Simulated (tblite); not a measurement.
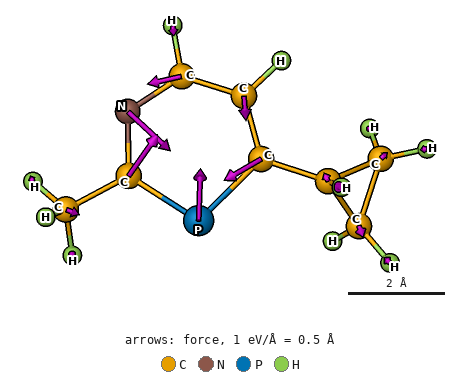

Starting geometry of C₈H₁₀NP with the computed forces as purple arrows. The picture is a ball-and-stick view, seen face on.

All numbers below come from GFN2-xTB geometry optimisation, gas phase (tblite 0.8.0). 

Question: What follows when this structure is relaxed?

Answer: It isn't relaxed: the largest force vector, on the P atom, is 2.59 eV/Å. The final displacements have little in common with the starting forces (cosine between the two patterns 0.12). After 139 geometry steps the energy has fallen by 61.5 kJ/mol. The atom that moves furthest after the best rigid fit is an H atom (2.03 Å). Largest moves by element: H 2.03 Å, C 1.09 Å, P 1.09 Å, N 0.54 Å. Near-neighbour distances that change, for instance: C–P 1.863 → 1.754 Å, C–P 1.844 → 1.759 Å, C–N 1.365 → 1.312 Å, C–C 1.501 → 1.475 Å. Bond angles that change, for instance: C–C–C 124.2° → 119.2°, N–C–C 129.4° → 125.8°, N–C–P 123.9° → 127.3°. Among other motions, torsion angles change about C–C by about 100°, C–C by about 70°.

Cost: the GFN2-xTB geometry optimisation behind this (20 atoms in its input) needed 1 s on one thread of Arm Neoverse V2, with a peak memory of 0.18 GiB. The host was shared with other jobs, which can slow a run.
